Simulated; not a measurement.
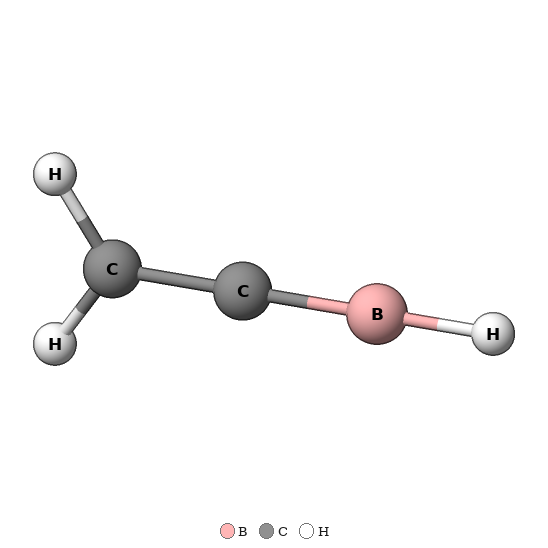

The computed structure is the end point of a PBE0-D4/def2-TZVP optimisation. No frequency run is at hand to confirm it as a minimum. Level of theory: RKS PBE0-D4/def2-TZVPP.

Q: Give the HOMO energy (Kohn–Sham orbital) at this level.

A: −6.33 eV.

Q: Give the LUMO energy (Kohn–Sham orbital) at this level.

A: −2.62 eV.

Timing: the PBE0-D4/def2-TZVPP run behind this (6 atoms in its input) took 1.6 s on 2 threads of Intel Xeon Platinum 8259CL. The host was shared with other jobs. The program was a development build.
